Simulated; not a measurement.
```sh
dft run in.yaml --threads 2 --pin off --events-out ev --progress --plain --max-ram 5222MiB
```

```yaml
crystal:
  periodic: [false, false, false]
  atoms:
    - {symbol: Cl, position_ang: [0.090378, -0.216033, -2.544056]}
    - {symbol: H, position_ang: [-0.099327, 0.096635, -1.297936]}
    - {symbol: Se, position_ang: [-0.379020, 0.583127, 1.116077]}
    - {symbol: H, position_ang: [-0.666895, -0.830522, 1.385052]}
    - {symbol: H, position_ang: [1.054964, 0.366794, 1.340863]}
basis:
  gaussian: {orbitals: def2-SVP}
hamiltonian: {xc: {name: wB97M-V}}
```

Describe the molecule in this file.

Formula ClH3Se. As SMILES it reads `Cl.[SeH2]`. Judged by distances it falls into 2 fragments: HCl, H2Se. Coordination: 1 Se bent.

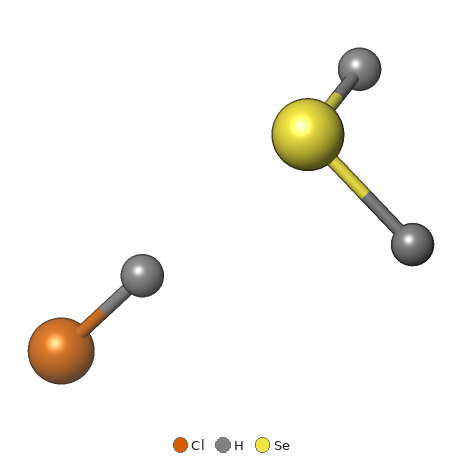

Timing: the wB97M-V/def2-SVP run behind this (5 atoms in its input) took 3.4 s of wall time on 2 threads of Arm Neoverse V1. The host was shared, and the program was a development build.
